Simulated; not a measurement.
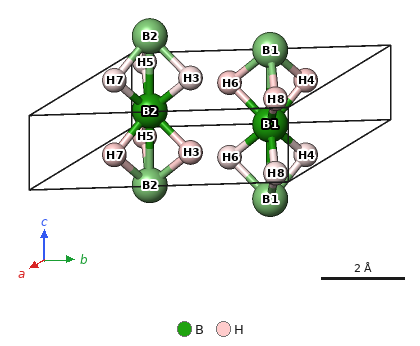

*The structure (ball-and-stick view of the cell of the calculation, seen slightly off an axis; neighbours outside the cell are drawn fainter; atoms are numbered from 1 in the order of the input).*

Near neighbours in the crystal (not all of them lie inside the picture): B has 2 B at 1.88 Å and 6 H at 1.43 Å; H has 2 B at 1.43 Å.

## Single-point calculation of BH$_{3}$

- system: BH$_{3}$ (P6₃/mmc, 8 atoms in the cell)
- method: DFT, PBE, plane waves, norm-conserving potentials, no spin polarisation

The structure was made by swapping elements on the sites of another compound; it need not be a known phase. Figures and captions count atoms from 1; the log counts them from 0 in places.

### The input
```yaml
crystal:
  lattice:
    - [6.3475214605, 0.0, 0.0]
    - [-3.1737607302, 5.4971148359, 0.0]
    - [0.0, 0.0, 1.879472614]
  atoms:
    - { symbol: B, position: [0.3333333333, 0.6666666667, 0.25] }
    - { symbol: B, position: [0.6666666667, 0.3333333333, 0.75] }
    - { symbol: H, position: [0.7647680326, 0.5295360652, 0.25] }
    - { symbol: H, position: [0.2352319674, 0.7647680326, 0.75] }
    - { symbol: H, position: [0.4704639348, 0.2352319674, 0.25] }
    - { symbol: H, position: [0.2352319674, 0.4704639348, 0.75] }
    - { symbol: H, position: [0.7647680326, 0.2352319674, 0.25] }
    - { symbol: H, position: [0.5295360652, 0.7647680326, 0.75] }
kpoints:
  mp_grid: { grid: [6, 6, 20] }
hamiltonian:
  xc: pbe
  pseudopotentials: { kind: nc, accuracy: standard }
scf:
  occupations: { method: gaussian, width: 0.1 }
  n_extra_bands: 2
output:
  forces: true
  eigenvalues: true
  stress: true
```

Launched with:
```bash
dft run input.yaml --threads 1 --pin off --max-ram 2560MiB --backend cpu --events-out ev --progress --plain --runs-dir out
```

### What the program printed
```
scf.n_extra_bands = 2 over 6 filled bands (N_el = 12.0): the run solves 8 bands
Engine: dft, x86_64-unknown-linux-gnu
Pseudopotentials: kind: nc
Pseudopotential: B, nc, valence charge 3, recommended cutoff 1034.032677 eV (normal), B.nc.paw (PseudoDojo's, or run here from an input of PseudoDojo's; its table is named by hamiltonian.pseudopotentials.accuracy)
Pseudopotential: H, nc, valence charge 1, recommended cutoff 979.609905 eV (normal), H.nc.paw (PseudoDojo's, or run here from an input of PseudoDojo's; its table is named by hamiltonian.pseudopotentials.accuracy)
Functional definition: PBE
  parameter kappa = 0.804
  parameter beta = 0.06672455060314922
  exchange = pbe_x(kappa = kappa, mu = beta*pi^2/3)
  correlation = pbe_c(beta = beta)
Crystal: 8 atoms, lattice volume = 65.581 Å³
Basis set: ecut = 1034.032677 eV, 4941 PW (Γ), exchange–correlation on 144×144×40 points (8 copies of the dense FFT grid, shifted against one another)
Bands: 8, of which v1, the nominal top of the filled ones, is band 6 counted from 1 (5 counted from 0)
Symmetry: 24 space group operations
Space group: P63/mmc (ITA 194), of the structure as read, at distance tolerance 4.0e-5 Å
k-points: 77 of 720
Non-local potential: B, projectors of the file, l = 0: 2, l = 1: 2
Non-local potential: H, projectors of the file, l = 0: 2, l = 1: 1
Initial density: superposition of atomic densities (chi_scale 0.1, normalization cell, long waves kept (reshape's long-wave potential 0.02 eV rms))
Initial wavefunctions: pseudopotential atomic-orbital guess
Functional: x = pbe(κ = 0.804, μ = 0.2195149727645171), c = pbe(β = 0.06672455060314922)
SCF iter   1: F=—  HF=-251.325001 eV  |F-HF|=—  |Δ(HF+E_count)|=         —  Δρ=6.35e-2  dr2=4.28e0  ethr=3.10e-3  ⟨swp⟩=6.3  Hψ=5672  notcnv=0
preconditioner: auto → LDOS  [metal: Δε(μ)=0.039 eV  Ē_g=10.355 eV  σ=0.100 eV  W_gap=0.22  n_scr=12 (ndim 8)  ℏωp=15.9 eV  f_vac=0.078  D(μ)=1.38/eV (n_scr^D=6)  β→1.0]
SCF iter   2: F=—  HF=-249.722338 eV  |F-HF|=—  |Δ(HF+E_count)|=    1.60e0  Δρ=2.35e-2  dr2=1.81e-1  ethr=3.10e-3  ⟨swp⟩=3.8  Hψ=2166  notcnv=0
SCF iter   3: F=—  HF=-249.717407 eV  |F-HF|=—  |Δ(HF+E_count)|=   4.93e-3  Δρ=5.68e-3  dr2=1.01e-2  ethr=1.51e-3  ⟨swp⟩=3.1  Hψ=1105  notcnv=0
SCF iter   4: F=—  HF=-249.718430 eV  |F-HF|=—  |Δ(HF+E_count)|=   1.02e-3  Δρ=3.30e-4  dr2=2.55e-5  ethr=8.45e-5  ⟨swp⟩=2.3  Hψ=1074  notcnv=0
SCF iter   5: F=—  HF=-249.718471 eV  |F-HF|=—  |Δ(HF+E_count)|=   4.12e-5  Δρ=4.10e-5  dr2=1.11e-6  ethr=2.12e-7  ⟨swp⟩=2.4  Hψ=1107  notcnv=0
SCF iter   6: F=-249.718471 eV  HF=-249.718471 eV  |F-HF|=2.83e-9  |Δ(HF+E_count)|=   7.76e-9  Δρ=4.44e-6  dr2=1.11e-8  ethr=8.33e-10  ⟨swp⟩=8.0  Hψ=4669  notcnv=0
SCF 1 converged in 6 iterations: F = -249.718471 eV  dr2 = 1.11e-8
```

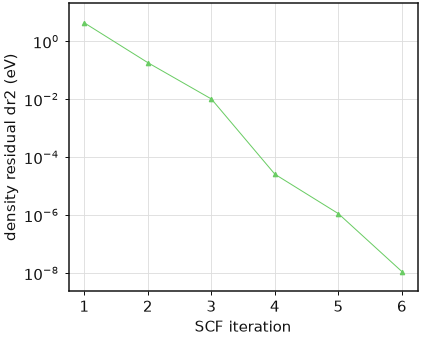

*Convergence of the self-consistent field: density residual dr2 against the SCF iteration.*

The residual falls at every step.

```
SCF converged after 6 iterations
Free energy (F): -249.718471 eV
Harris-Foulkes:  -249.718471 eV  (|F-HF|=2.83e-9)
Internal energy: -249.711875 eV  (E = F + TS)
E sigma→0 (E₀):  -249.715173 eV
Entropy (-TS):   -0.006596 eV (-0.825 meV/atom)
Fermi energy:    1.853410 eV
--- Per-component energies (eV) ---
  E_band       = -67.560062
  E_kinetic    = 197.074592
  E_local      = -364.666231  (includes V_loc(G=0)·N_el)
  E_nonlocal   = -11.895206
  E_hartree    = 130.825754
  E_xc         = -121.536681
  E_vxc        = -149.726227  (∫ρ·V_xc dr)
  E_ewald      = -79.514104
  E_smearing   = -0.006596  (= −TS)
  E_closure    = -0.000000  (closes the sum)
  Σ components = -249.718471   (vs F -249.718471, Δ=0.00e0)
--- Forces (eV/Å), atoms counted from 1 ---
  atom   1  B     -0.00000000     0.00000000     0.00000000
  atom   2  B      0.00000000    -0.00000000     0.00000000
  atom   3  H      0.00000000     0.00067692     0.00000000
  atom   4  H     -0.00058623     0.00033846     0.00000000
  atom   5  H     -0.00058623    -0.00033846     0.00000000
  atom   6  H     -0.00000000    -0.00067692     0.00000000
  atom   7  H      0.00058623    -0.00033846     0.00000000
  atom   8  H      0.00058623     0.00033846     0.00000000
  max |Σ_I F_I| component: 1.41e-17 eV/Å
--- Stress (GPa, compression-positive) ---
        0.016232       0.000000       0.000000
        0.000000       0.016232       0.000000
        0.000000       0.000000       0.098367
  P = ⅓ Tr σ = 0.0436 GPa (0.436 kbar)
--- Band table (eV; the first three rows and the last of 77) ---
  k-point 0: bands = ["-12.9669", "-12.2375", "-6.5534", "-6.5534", "-6.2332", "-6.2332", "2.5568", "5.5249"]
  k-point 1: bands = ["-12.8891", "-12.1643", "-6.4517", "-6.4517", "-6.1321", "-6.1321", "2.6409", "5.6229"]
  k-point 2: bands = ["-12.6568", "-11.9462", "-6.1472", "-6.1472", "-5.8292", "-5.8292", "2.8899", "5.9152"]
  k-point 76: bands = ["-7.7740", "-7.7740", "0.9795", "0.9795", "2.2696", "2.2696", "2.5363", "2.5363"]
```

### Summary

| quantity | value |
| --- | --- |
| outcome | converged |
| space group (tolerance 0.01 Å) | P6₃/mmc (194) |
| electrons treated | 12 |
| free energy | −249.7185 eV |
| Fermi energy | 1.853 eV |
| gap on the k-point mesh | none (metallic) |
| pressure | 0.04 GPa |
| largest force (length of the vector) | 0.001 eV/Å |
| hardware | 1 thread of Intel Xeon (Granite Rapids), 192 GiB of memory available, shared host |
| wall time | 5.7 s |
| peak memory | 0.47 GiB |

### Notes

Settings chosen away from the usual ones: scf.n_extra_bands set to 2; hamiltonian.pseudopotentials set to {"kind": "nc", "accuracy": "standard"}; basis.ecutwfc removed.
